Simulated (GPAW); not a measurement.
# Monolayer PtSeS: density minus free atoms

Monolayer PtSeS (PtSe₂ with one face made of S), with a = 3.659 Å in the plane. The map shows the electron density less that of free, spherical, neutral atoms set at the same places, in a plane through a Pt atom and its nearest S neighbour. It comes from a density by PBE in GPAW (a 600 eV cutoff and 8 × 8 × 1 k-points). The cell and the atoms were relaxed with PBE first. Red marks more electrons than in the free atoms, blue fewer; grey discs hide the 0.65 Å about each nucleus in or near the plane. Values under −0.35 e/Å³, found near nuclei, share the last colour.

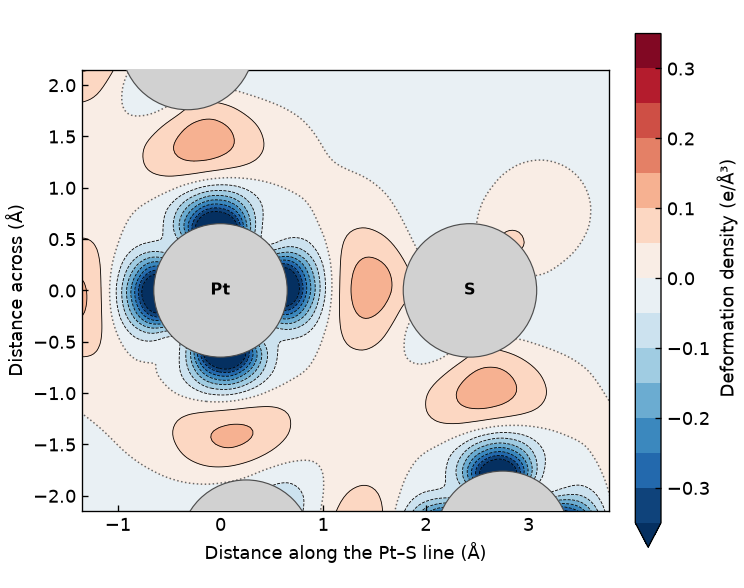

Pt and S are 2.43 Å apart. Along the line between them the deformation density peaks 0.97 Å from S, at 0.141 e/Å³; halfway it is 0.093 e/Å³. This pile-up between the nuclei is the sign of a covalent bond. Summed over the region nearest to each atom, the charges are S −0.12 e, Se −0.04 e and Pt +0.16 e (positive: electrons lost). Charges counted in this way are much smaller than oxidation numbers. In the whole cell, more than half an ångström from the nuclei, the deformation density runs from −0.797 to 0.297 e/Å³.

Values given without a source come from calculations.

Cost of the run (GPAW, SCF and density, PBE, PtSeS, 3 atoms, k-mesh 8×8×1, cutoff 600 eV): 18 s of wall time on 4 MPI ranks of Arm Neoverse N1, shared host.
